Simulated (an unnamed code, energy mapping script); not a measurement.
# ScNiO2 in the infinite layer structure: energy mapping under PBE+U with a computed U, part 2 of 3

How strongly do the moments of ScNiO2 in the infinite layer structure couple under PBE+U with a computed U? The plan is to run several orders and fit a Heisenberg model.

PBE with U on Ni d by linear response, ortho-atomic projectors; plane waves, U on orthogonalised atomic orbitals unless named otherwise, collinear spin, no spin–orbit coupling.

So far. Step 4 (Order 1: parallel, cell A of 8 atoms): The run ends ferromagnetic.

## 5. Compensated +− start in cell A (8 atoms)

Level of this step: PBE with U = 7.66 eV on Ni d, ortho-atomic projectors (unnamed code).

This order reverses 2 of the 2 neighbours at 2.88 Å, 0 of the 4 neighbours at 3.83 Å and 8 of the 8 neighbours at 4.79 Å, counted for an average magnetic atom.

Input file input.yaml:

```yaml
crystal:
  lattice:
    - [3.830613561, 0.0, 0.0]
    - [0.0, 3.830613561, 0.0]
    - [0.0, 0.0, 5.764666698]
  atoms:
    - { symbol: Sc, position: [0.5, 0.5, 0.25] }
    - { symbol: Sc, position: [0.5, 0.5, 0.75] }
    - { symbol: Ni, position: [0.0, 0.0, 0.0], spin: 2.0 }
    - { symbol: Ni, position: [0.0, 0.0, 0.5], spin: -2.0 }
    - { symbol: O, position: [0.5, 0.0, 0.0] }
    - { symbol: O, position: [0.5, 0.0, 0.5] }
    - { symbol: O, position: [0.0, 0.5, 0.0] }
    - { symbol: O, position: [0.0, 0.5, 0.5] }
magnetization:
  spin_polarized: true
kpoints:
  mp_grid: { grid: [10, 10, 6] }
hamiltonian:
  xc: pbe
  hubbard:
    sites:
      - { species: Ni, l: d, u_eff: 7.66 }
      - { site: 2, l: d, u_eff: 7.66, starting_ns: [{ spin: up, occupation_matrix: ni2_major }, { spin: down, occupation_matrix: ni2_minor }] }
      - { site: 3, l: d, u_eff: 7.66, starting_ns: [{ spin: up, occupation_matrix: ni2_minor }, { spin: down, occupation_matrix: ni2_major }] }
    projectors: ortho-atomic
    occupation_matrices:
      ni2_major:
        matrix:
          - [0.937, 0.0, 0.0, 0.0, 0.0]
          - [0.0, 0.983, 0.0, 0.0, 0.0]
          - [0.0, 0.0, 0.983, 0.0, 0.0]
          - [0.0, 0.0, 0.0, 0.907, 0.0]
          - [0.0, 0.0, 0.0, 0.0, 0.986]
      ni2_minor:
        matrix:
          - [0.913, 0.0, 0.0, 0.0, 0.0]
          - [0.0, 0.978, 0.0, 0.0, 0.0]
          - [0.0, 0.0, 0.978, 0.0, 0.0]
          - [0.0, 0.0, 0.0, 0.136, 0.0]
          - [0.0, 0.0, 0.0, 0.0, 0.983]
scf:
  occupations: { method: fermi_dirac, width: 0.05 }
output:
  eigenvalues: true
```

Command:

```
> dft run input.yaml --threads 4 --pin off --max-ram 8192MiB --backend cpu --events-out ev --progress --plain --runs-dir out
```

Numbers of over 12 decimals in the logs are rounded to 6 here.

Log:

```text
[...]
Crystal: 8 atoms, lattice volume = 84.588 Å³
Basis set: ecut = 420 eV, 1651 PW (Γ)
Bands: 52, of which v1, the nominal top of the filled ones, is band 41 counted from 1 (40 counted from 0)
Symmetry: 16 space group operations
[...]
k-points: 84 of 600
[...]
Starting moments: Σ|m| = 4 μB on 2 of 8 sites
[...]
SCF iter   1: F=—  HF=-18228.196058 eV  |F-HF|=—  |Δ(HF+E_count)|=         —  Δρ=1.47e-1 (↑1.47e-1 ↓1.47e-1)  dr2=3.50e1  dr2_m=5.51e0  M=0.000 μB ∫|m|=1.808 μB  β_m=0.30  ethr=3.10e-3  ⟨swp⟩=5.3  Hψ=13228  notcnv=0  defer=3
[...]
SCF iter  15: F=-18221.517563 eV  HF=-18221.517563 eV  |F-HF|=3.71e-10  |Δ(HF+E_count)|=   1.88e-8  Δρ=1.22e-6 (↑1.22e-6 ↓1.22e-6)  dr2=2.20e-9  dr2_m=5.78e-10  M=0.000 μB ∫|m|=1.858 μB  ethr=1.22e-10  ⟨swp⟩=9.3  Hψ=13458  notcnv=0
SCF 1 converged in 15 iterations: F = -18221.517563 eV  dr2 = 2.20e-9
[...]
SCF converged after 15 iterations
Magnetization: 0.0000 μB (41.0000 up, 41.0000 down)
Absolute magnetization: 1.8561 μB (∫|ρ↑−ρ↓|, with the PAW one-centre terms)
[...]
Per-site moments (μB) at R_I (Å): [(1.765457483897876e-18, 0.988741), (-1.787319393430922e-18, 0.988741), (0.795831, 0.790064), (-0.795831, 0.790064), (-0.020642, 0.790064), (0.020642, 0.790064), (-0.020642, 0.790064), (0.020642, 0.790064)]
Free energy (F): -18221.517563 eV
[...]
Internal energy: -18221.504703 eV  (E = F + TS)
E sigma→0 (E₀):  -18221.511133 eV
Entropy (-TS):   -0.012860 eV (-1.608 meV/atom)
Fermi energy:    13.536586 eV
[...]
--- Specified on-site occupations, and those of the state reported ---
  electrons in the specified blocks: 17.5680 specified, 17.5674 found
[...]
--- Band table (eV; the first three rows and the last of 168) ---
  k-point 0 ↑: bands = [... 37 lower, 10.3390, 10.3390, 10.9891, 11.5558, 12.6344, 15.2031, 15.3136, 15.3583, ... 7 higher]
  k-point 1 ↑: bands = [... 37 lower, 10.3488, 10.3488, 10.7169, 11.4837, 12.8596, 15.2098, 15.3057, 15.5753, ... 7 higher]
  k-point 2 ↑: bands = [... 37 lower, 10.3451, 10.3451, 10.3479, 11.2978, 13.4915, 15.2282, 15.2849, 15.4868, ... 7 higher]
  k-point 83 ↓: bands = [... 37 lower, 11.4908, 11.8684, 11.8684, 14.9009, 15.1047, 15.2027, 15.2352, 15.2414, ... 7 higher]
Occupation matrices written to <dir>
```

Wall time 8.1 s (4 threads of Arm Neoverse V2, shared host); peak memory 0.85 GiB.

Spin moment in the sphere by atom:

| atom | spin moment in the sphere (μB) |
| --- | --- |
| Sc1 | 0.000 |
| Sc2 | 0.000 |
| Ni3 | 0.796 |
| Ni4 | -0.796 |
| O5 | -0.021 |
| O6 | 0.021 |
| O7 | -0.021 |
| O8 | 0.021 |

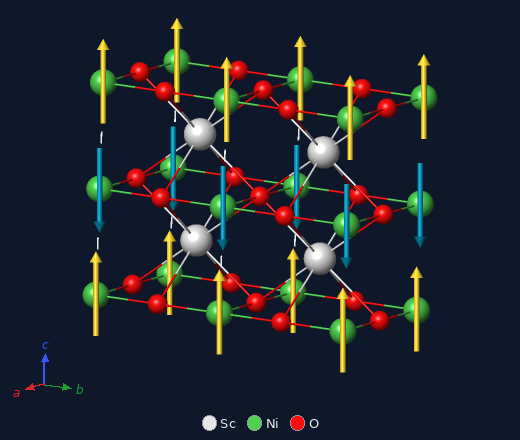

Spin moment in the sphere as arrows, the longest 0.796 μB. Up and down stand for the sign. Arrows give size and sign along the axis of quantisation, drawn up and down the page. The two directions have two colours. 1×2×1 cells are drawn. Some periodic images of atoms are drawn too.

The run ends antiferromagnetic, 0.49 meV a magnetic atom below the parallel order of its cell (energies taken at zero occupation width, not the printed F).

## 6. Run 3 (parallel; cell B, 8 atoms)

The parallel order again, as the reference for this cell.

This run holds the same structure in another cell (a 3.831 → 2.882 Å, c 5.765 → 7.661 Å).

Input file input.yaml:

```yaml
crystal:
  lattice:
    - [0.0, 0.0, 2.882333349]
    - [3.830613561, 0.0, 0.0]
    - [0.0, 7.661227122, 0.0]
  atoms:
    - { symbol: Sc, position: [0.5, 0.5, 0.25] }
    - { symbol: Sc, position: [0.5, 0.5, 0.75] }
    - { symbol: Ni, position: [0.0, 0.0, 0.0], spin: 2.0 }
    - { symbol: Ni, position: [0.0, 0.0, 0.5], spin: 2.0 }
    - { symbol: O, position: [0.0, 0.5, 0.0] }
    - { symbol: O, position: [0.0, 0.5, 0.5] }
    - { symbol: O, position: [0.0, 0.0, 0.25] }
    - { symbol: O, position: [0.0, 0.0, 0.75] }
magnetization:
  spin_polarized: true
kpoints:
  mp_grid: { grid: [12, 10, 5] }
hamiltonian:
  xc: pbe
  hubbard:
    sites:
      - { species: Ni, l: d, u_eff: 7.66 }
      - { site: 2, l: d, u_eff: 7.66, starting_ns: [{ spin: up, occupation_matrix: ni2_major }, { spin: down, occupation_matrix: ni2_minor }] }
      - { site: 3, l: d, u_eff: 7.66, starting_ns: [{ spin: up, occupation_matrix: ni2_major }, { spin: down, occupation_matrix: ni2_minor }] }
    projectors: ortho-atomic
    occupation_matrices:
      ni2_major:
        matrix:
          - [0.937, 0.0, 0.0, 0.0, 0.0]
          - [0.0, 0.983, 0.0, 0.0, 0.0]
          - [0.0, 0.0, 0.983, 0.0, 0.0]
          - [0.0, 0.0, 0.0, 0.907, 0.0]
          - [0.0, 0.0, 0.0, 0.0, 0.986]
      ni2_minor:
        matrix:
          - [0.913, 0.0, 0.0, 0.0, 0.0]
          - [0.0, 0.978, 0.0, 0.0, 0.0]
          - [0.0, 0.0, 0.978, 0.0, 0.0]
          - [0.0, 0.0, 0.0, 0.136, 0.0]
          - [0.0, 0.0, 0.0, 0.0, 0.983]
scf:
  occupations: { method: fermi_dirac, width: 0.05 }
output:
  eigenvalues: true
```

Log:

```text
[...]
Crystal: 8 atoms, lattice volume = 84.588 Å³
Basis set: ecut = 420 eV, 1629 PW (Γ)
Bands: 52, of which v1, the nominal top of the filled ones, is band 41 counted from 1 (40 counted from 0)
Symmetry: 16 space group operations
[...]
k-points: 126 of 600
[...]
Starting moments: Σ|m| = 4 μB on 2 of 8 sites
[...]
k-point 1 ↑: bands = [... 37 lower, 10.6534, 11.0895, 11.0974, 11.5243, 11.9716, 12.6982, 13.3958, 15.2186, ... 7 higher]
  k-point 2 ↑: bands = [... 37 lower, 10.9181, 11.0542, 11.3524, 11.3846, 11.7238, 12.9378, 13.1987, 15.2749, ... 7 higher]
  k-point 125 ↓: bands = [... 37 lower, 11.5688, 12.5430, 12.6456, 13.8068, 14.4421, 15.0933, 15.2173, 15.8099, ... 7 higher]
Occupation matrices written to <dir>
[key lines of the parts left out:]
SCF converged after 15 iterations
Magnetization: 1.5484 μB (41.7742 up, 40.2258 down)
Free energy (F): -18221.516480 eV
Fermi energy:    13.537237 eV
```

It took 23 s on 4 threads; peak memory 1.1 GiB; 90 s of CPU time.

The run ends ferromagnetic. For each magnetic atom its energy differs from the parallel run of the first cell by 0.00 meV, an error that one common reference would have brought in.

## 7. Order 4: compensated +−, cell B of 8 atoms

This order reverses 0 of the 2 neighbours at 2.88 Å, 2 of the 4 neighbours at 3.83 Å and 4 of the 8 neighbours at 4.79 Å, counted for an average magnetic atom.

input.yaml: that of step 6 with these lines changed.

```diff
@@ -9,3 +9,3 @@
     - { symbol: Ni, position: [0.0, 0.0, 0.0], spin: 2.0 }
-    - { symbol: Ni, position: [0.0, 0.0, 0.5], spin: 2.0 }
+    - { symbol: Ni, position: [0.0, 0.0, 0.5], spin: -2.0 }
     - { symbol: O, position: [0.0, 0.5, 0.0] }
@@ -24,3 +24,3 @@
       - { site: 2, l: d, u_eff: 7.66, starting_ns: [{ spin: up, occupation_matrix: ni2_major }, { spin: down, occupation_matrix: ni2_minor }] }
-      - { site: 3, l: d, u_eff: 7.66, starting_ns: [{ spin: up, occupation_matrix: ni2_major }, { spin: down, occupation_matrix: ni2_minor }] }
+      - { site: 3, l: d, u_eff: 7.66, starting_ns: [{ spin: up, occupation_matrix: ni2_minor }, { spin: down, occupation_matrix: ni2_major }] }
     projectors: ortho-atomic
```

Log:

```text
[...]
Crystal: 8 atoms, lattice volume = 84.588 Å³
Basis set: ecut = 420 eV, 1629 PW (Γ)
Bands: 52, of which v1, the nominal top of the filled ones, is band 41 counted from 1 (40 counted from 0)
Symmetry: 8 space group operations
[...]
k-points: 126 of 600
[...]
Starting moments: Σ|m| = 4 μB on 2 of 8 sites
[...]
k-point 1 ↑: bands = [... 37 lower, 11.0591, 11.1562, 11.2673, 12.1800, 12.6752, 13.3410, 15.1813, 15.3402, ... 7 higher]
  k-point 2 ↑: bands = [... 37 lower, 11.0781, 11.2174, 11.4954, 11.9433, 12.9074, 13.1580, 15.2304, 15.2940, ... 7 higher]
  k-point 125 ↓: bands = [... 37 lower, 11.5661, 11.7919, 12.6876, 13.7773, 13.8194, 14.4097, 15.0498, 15.1992, ... 7 higher]
Occupation matrices written to <dir>
[key lines of the parts left out:]
SCF converged after 18 iterations
Magnetization: 0.0000 μB (41.0000 up, 41.0000 down)
Free energy (F): -18221.301458 eV
Fermi energy:    13.419638 eV
```

Wall time 15 s (4 threads); peak memory 1.1 GiB; 58 s of CPU time.

The run ends antiferromagnetic, 109.20 meV a magnetic atom above the parallel order of its cell (energies taken at zero occupation width, not the printed F).

## 8. Parallel start in cell C (8 atoms)

The parallel order again, as the reference for this cell.

This run holds the same structure in another cell (a 2.882 → 4.794 Å, b 3.831 → 4.794 Å, c 7.661 → 4.794 Å, α 90.0 → 106.1°, β 90.0 → 111.2°, γ 90.0 → 111.2°).

Input file input.yaml:

```yaml
crystal:
  lattice:
    - [3.830613561, 0.0, 2.882333349]
    - [0.0, -3.830613561, -2.882333349]
    - [0.0, 3.830613561, -2.882333349]
  atoms:
    - { symbol: Sc, position: [0.5, 0.25, 0.75] }
    - { symbol: Sc, position: [0.5, 0.75, 0.25] }
    - { symbol: Ni, position: [0.0, 0.5, 0.5], spin: 2.0 }
    - { symbol: Ni, position: [0.0, 0.0, 0.0], spin: 2.0 }
    - { symbol: O, position: [0.5, 0.75, 0.75] }
    - { symbol: O, position: [0.5, 0.25, 0.25] }
    - { symbol: O, position: [0.0, 0.25, 0.75] }
    - { symbol: O, position: [0.0, 0.75, 0.25] }
magnetization:
  spin_polarized: true
kpoints:
  mp_grid: { grid: [10, 10, 10] }
hamiltonian:
  xc: pbe
  hubbard:
    sites:
      - { species: Ni, l: d, u_eff: 7.66 }
      - { site: 2, l: d, u_eff: 7.66, starting_ns: [{ spin: up, occupation_matrix: ni2_major }, { spin: down, occupation_matrix: ni2_minor }] }
      - { site: 3, l: d, u_eff: 7.66, starting_ns: [{ spin: up, occupation_matrix: ni2_major }, { spin: down, occupation_matrix: ni2_minor }] }
    projectors: ortho-atomic
    occupation_matrices:
      ni2_major:
        matrix:
          - [0.937, 0.0, 0.0, 0.0, 0.0]
          - [0.0, 0.983, 0.0, 0.0, 0.0]
          - [0.0, 0.0, 0.983, 0.0, 0.0]
          - [0.0, 0.0, 0.0, 0.907, 0.0]
          - [0.0, 0.0, 0.0, 0.0, 0.986]
      ni2_minor:
        matrix:
          - [0.913, 0.0, 0.0, 0.0, 0.0]
          - [0.0, 0.978, 0.0, 0.0, 0.0]
          - [0.0, 0.0, 0.978, 0.0, 0.0]
          - [0.0, 0.0, 0.0, 0.136, 0.0]
          - [0.0, 0.0, 0.0, 0.0, 0.983]
scf:
  occupations: { method: fermi_dirac, width: 0.05 }
output:
  eigenvalues: true
```

Log:

```text
[...]
Crystal: 8 atoms, lattice volume = 84.588 Å³
Basis set: ecut = 420 eV, 1625 PW (Γ)
Bands: 52, of which v1, the nominal top of the filled ones, is band 41 counted from 1 (40 counted from 0)
Symmetry: 32 space group operations
[...]
k-points: 102 of 1000
[...]
Starting moments: Σ|m| = 4 μB on 2 of 8 sites
[...]
k-point 1 ↑: bands = [... 37 lower, 11.1455, 11.1924, 11.2939, 11.7221, 12.7379, 13.3477, 14.8040, 15.0440, ... 7 higher]
  k-point 2 ↑: bands = [... 37 lower, 11.0198, 11.1345, 11.2190, 11.5022, 13.1211, 14.0124, 14.5278, 15.2414, ... 7 higher]
  k-point 101 ↓: bands = [... 37 lower, 11.9592, 12.0398, 12.0398, 14.3122, 15.3096, 15.9737, 16.7589, 17.0760, ... 7 higher]
Occupation matrices written to <dir>
[key lines of the parts left out:]
SCF converged after 16 iterations
Magnetization: 1.5432 μB (41.7716 up, 40.2284 down)
Free energy (F): -18221.512874 eV
Fermi energy:    13.536912 eV
```

Wall time 20 s (4 threads); peak memory 1 GiB.

The run ends ferromagnetic. For each magnetic atom its energy differs from the parallel run of the first cell by 2.25 meV, an error that one common reference would have brought in.

## 9. Order 6: compensated +−, cell C of 8 atoms

This order reverses 2 of the 2 neighbours at 2.88 Å, 4 of the 4 neighbours at 3.83 Å and 0 of the 8 neighbours at 4.79 Å, counted for an average magnetic atom.

input.yaml: that of step 8 with these lines changed.

```diff
@@ -9,3 +9,3 @@
     - { symbol: Ni, position: [0.0, 0.5, 0.5], spin: 2.0 }
-    - { symbol: Ni, position: [0.0, 0.0, 0.0], spin: 2.0 }
+    - { symbol: Ni, position: [0.0, 0.0, 0.0], spin: -2.0 }
     - { symbol: O, position: [0.5, 0.75, 0.75] }
@@ -24,3 +24,3 @@
       - { site: 2, l: d, u_eff: 7.66, starting_ns: [{ spin: up, occupation_matrix: ni2_major }, { spin: down, occupation_matrix: ni2_minor }] }
-      - { site: 3, l: d, u_eff: 7.66, starting_ns: [{ spin: up, occupation_matrix: ni2_major }, { spin: down, occupation_matrix: ni2_minor }] }
+      - { site: 3, l: d, u_eff: 7.66, starting_ns: [{ spin: up, occupation_matrix: ni2_minor }, { spin: down, occupation_matrix: ni2_major }] }
     projectors: ortho-atomic
```

Log:

```text
[...]
Crystal: 8 atoms, lattice volume = 84.588 Å³
Basis set: ecut = 420 eV, 1625 PW (Γ)
Bands: 52, of which v1, the nominal top of the filled ones, is band 41 counted from 1 (40 counted from 0)
Symmetry: 16 space group operations
[...]
k-points: 102 of 1000
[...]
Starting moments: Σ|m| = 4 μB on 2 of 8 sites
[...]
k-point 1 ↑: bands = [... 37 lower, 11.6168, 11.7367, 12.2971, 12.5885, 12.7929, 13.4130, 14.7808, 14.8362, ... 7 higher]
  k-point 2 ↑: bands = [... 37 lower, 11.4577, 11.6615, 12.1187, 12.8522, 12.9282, 14.0574, 14.9943, 15.0637, ... 7 higher]
  k-point 101 ↓: bands = [... 37 lower, 11.9362, 12.0495, 12.0495, 12.7558, 14.0950, 15.1159, 15.8172, 16.5271, ... 7 higher]
Occupation matrices written to <dir>
[key lines of the parts left out:]
SCF converged after 15 iterations
Magnetization: 0.0000 μB (41.0000 up, 41.0000 down)
Free energy (F): -18221.169693 eV
Fermi energy:    12.982641 eV
```

Run time: 10 s. Hardware: 4 threads; peak memory 0.96 GiB; 40 s of CPU time.

The run ends antiferromagnetic, 173.88 meV a magnetic atom above the parallel order of its cell (energies taken at zero occupation width, not the printed F).

## 10. Run 7 (parallel; cell D, 8 atoms)

A new cell needs its own zero of energy.

This run holds the same structure in another cell (a 4.794 → 2.882 Å, b 4.794 → 5.417 Å, c 4.794 → 5.417 Å, α 106.1 → 90.0°, β 111.2 → 90.0°, γ 111.2 → 90.0°).

Input file input.yaml:

```yaml
crystal:
  lattice:
    - [0.0, 0.0, -2.882333349]
    - [3.830613561, 3.830613561, 0.0]
    - [3.830613561, -3.830613561, 0.0]
  atoms:
    - { symbol: Sc, position: [0.5, 0.5, 0.0] }
    - { symbol: Sc, position: [0.5, 0.0, 0.5] }
    - { symbol: Ni, position: [0.0, 0.0, 0.0], spin: 2.0 }
    - { symbol: Ni, position: [0.0, 0.5, 0.5], spin: 2.0 }
    - { symbol: O, position: [0.0, 0.25, 0.25] }
    - { symbol: O, position: [0.0, 0.75, 0.75] }
    - { symbol: O, position: [0.0, 0.25, 0.75] }
    - { symbol: O, position: [0.0, 0.75, 0.25] }
magnetization:
  spin_polarized: true
kpoints:
  mp_grid: { grid: [12, 7, 7] }
hamiltonian:
  xc: pbe
  hubbard:
    sites:
      - { species: Ni, l: d, u_eff: 7.66 }
      - { site: 2, l: d, u_eff: 7.66, starting_ns: [{ spin: up, occupation_matrix: ni2_major }, { spin: down, occupation_matrix: ni2_minor }] }
      - { site: 3, l: d, u_eff: 7.66, starting_ns: [{ spin: up, occupation_matrix: ni2_major }, { spin: down, occupation_matrix: ni2_minor }] }
    projectors: ortho-atomic
    occupation_matrices:
      ni2_major:
        matrix:
          - [0.937, 0.0, 0.0, 0.0, 0.0]
          - [0.0, 0.983, 0.0, 0.0, 0.0]
          - [0.0, 0.0, 0.983, 0.0, 0.0]
          - [0.0, 0.0, 0.0, 0.907, 0.0]
          - [0.0, 0.0, 0.0, 0.0, 0.986]
      ni2_minor:
        matrix:
          - [0.913, 0.0, 0.0, 0.0, 0.0]
          - [0.0, 0.978, 0.0, 0.0, 0.0]
          - [0.0, 0.0, 0.978, 0.0, 0.0]
          - [0.0, 0.0, 0.0, 0.136, 0.0]
          - [0.0, 0.0, 0.0, 0.0, 0.983]
scf:
  occupations: { method: fermi_dirac, width: 0.05 }
output:
  eigenvalues: true
```

Log:

```text
[...]
Crystal: 8 atoms, lattice volume = 84.588 Å³
Basis set: ecut = 420 eV, 1645 PW (Γ)
Bands: 52, of which v1, the nominal top of the filled ones, is band 41 counted from 1 (40 counted from 0)
Symmetry: 32 space group operations
[...]
k-points: 70 of 588
[...]
Starting moments: Σ|m| = 4 μB on 2 of 8 sites
[...]
k-point 1 ↑: bands = [... 37 lower, 10.8307, 11.0737, 11.6554, 11.6949, 12.6906, 14.1939, 14.6427, 15.2067, ... 7 higher]
  k-point 2 ↑: bands = [... 37 lower, 11.2384, 11.4899, 11.6039, 11.6372, 12.9635, 13.9744, 14.0585, 15.2581, ... 7 higher]
  k-point 69 ↓: bands = [... 37 lower, 11.3958, 12.4081, 12.4345, 15.1522, 15.3059, 15.3219, 15.4271, 15.9856, ... 7 higher]
Occupation matrices written to <dir>
[key lines of the parts left out:]
SCF converged after 15 iterations
Magnetization: 1.5645 μB (41.7822 up, 40.2178 down)
Free energy (F): -18221.515455 eV
Fermi energy:    13.518774 eV
```

The job ended after 13 s (4 threads; peak memory 0.81 GiB).

The run ends ferromagnetic. For each magnetic atom its energy differs from the parallel run of the first cell by 0.54 meV, an error that one common reference would have brought in.

## 11. Compensated +− start in cell D (8 atoms)

This order reverses 0 of the 2 neighbours at 2.88 Å, 4 of the 4 neighbours at 3.83 Å and 8 of the 8 neighbours at 4.79 Å, counted for an average magnetic atom.

input.yaml: that of step 10 with these lines changed.

```diff
@@ -9,3 +9,3 @@
     - { symbol: Ni, position: [0.0, 0.0, 0.0], spin: 2.0 }
-    - { symbol: Ni, position: [0.0, 0.5, 0.5], spin: 2.0 }
+    - { symbol: Ni, position: [0.0, 0.5, 0.5], spin: -2.0 }
     - { symbol: O, position: [0.0, 0.25, 0.25] }
@@ -24,3 +24,3 @@
       - { site: 2, l: d, u_eff: 7.66, starting_ns: [{ spin: up, occupation_matrix: ni2_major }, { spin: down, occupation_matrix: ni2_minor }] }
-      - { site: 3, l: d, u_eff: 7.66, starting_ns: [{ spin: up, occupation_matrix: ni2_major }, { spin: down, occupation_matrix: ni2_minor }] }
+      - { site: 3, l: d, u_eff: 7.66, starting_ns: [{ spin: up, occupation_matrix: ni2_minor }, { spin: down, occupation_matrix: ni2_major }] }
     projectors: ortho-atomic
```

Log:

```text
[...]
Crystal: 8 atoms, lattice volume = 84.588 Å³
Basis set: ecut = 420 eV, 1645 PW (Γ)
Bands: 52, of which v1, the nominal top of the filled ones, is band 41 counted from 1 (40 counted from 0)
Symmetry: 16 space group operations
[...]
k-points: 70 of 588
[...]
Starting moments: Σ|m| = 4 μB on 2 of 8 sites
[...]
k-point 1 ↑: bands = [... 37 lower, 11.1722, 11.7601, 11.8035, 12.4776, 12.7128, 14.1561, 15.1766, 15.4082, ... 7 higher]
  k-point 2 ↑: bands = [... 37 lower, 11.3011, 11.6057, 11.7687, 12.5696, 12.9732, 13.9379, 15.2274, 15.5803, ... 7 higher]
  k-point 69 ↓: bands = [... 37 lower, 11.0074, 11.0566, 11.5666, 13.7587, 15.0746, 15.2299, 15.2818, 15.4150, ... 7 higher]
Occupation matrices written to <dir>
[key lines of the parts left out:]
SCF converged after 41 iterations
Magnetization: 0.0000 μB (41.0000 up, 41.0000 down)
Free energy (F): -18221.232981 eV
Fermi energy:    13.316610 eV
```

Run time: 18 s. Hardware: 4 threads; peak memory 0.78 GiB; 70 s of CPU time.

The run ends antiferromagnetic, 141.25 meV a magnetic atom above the parallel order of its cell (energies taken at zero occupation width, not the printed F).

(Continued in part 3 of 3.)

[Logs and program files are shortened in this print: banners, set-up blocks, solver, clock and traceback lines can be left out without a mark of their own.]

[Logs are printed without paths, hosts, clocks, repeated set-up lines and the standing remarks that a program may print on its own settings, such as how far it seeks lower states.]

[Hosts, paths, dates, database ids (printed as entryN), source tags and the programs' standing remarks are cut or masked in the printed files.]

[Where a cell is said to come from a database of computed structures, the database is the Materials Project.]
